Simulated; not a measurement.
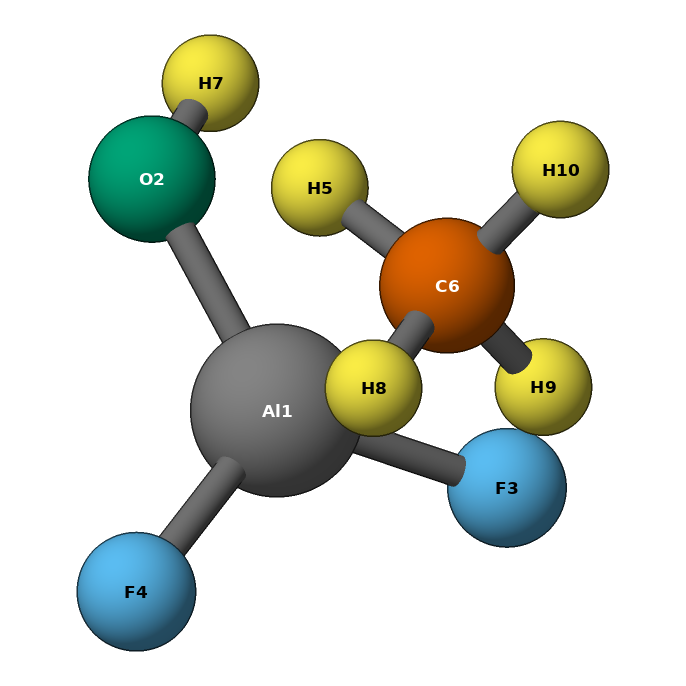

The questions are on Mulliken charges. The computed structure is the end point of a PBE0-D4/def2-TZVP optimisation. Properties computed with RKS PBE0-D4/def2-TZVP.

Q: Which atom carries the highest charge (most positive or least negative)?

A: Al1 (0.78 e).

Q: And the lowest?

A: O2, C6 (−0.55 e).

Give the Mulliken charges atom by atom.

```
atom  value (e)
 Al1       0.78
  O2      −0.55
  F3      −0.35
  F4      −0.34
  H5       0.18
  C6      −0.55
  H7       0.33
  H8       0.17
  H9       0.18
 H10       0.16
```

Mulliken values depend strongly on the basis set and can even reverse the polarity of a bond.

Time and hardware: the PBE0-D4/def2-TZVP run behind this (10 atoms in its input) took 83 s (wall time) on 4 threads of AMD EPYC. The host was shared, so the time is rough. The program was a development build.
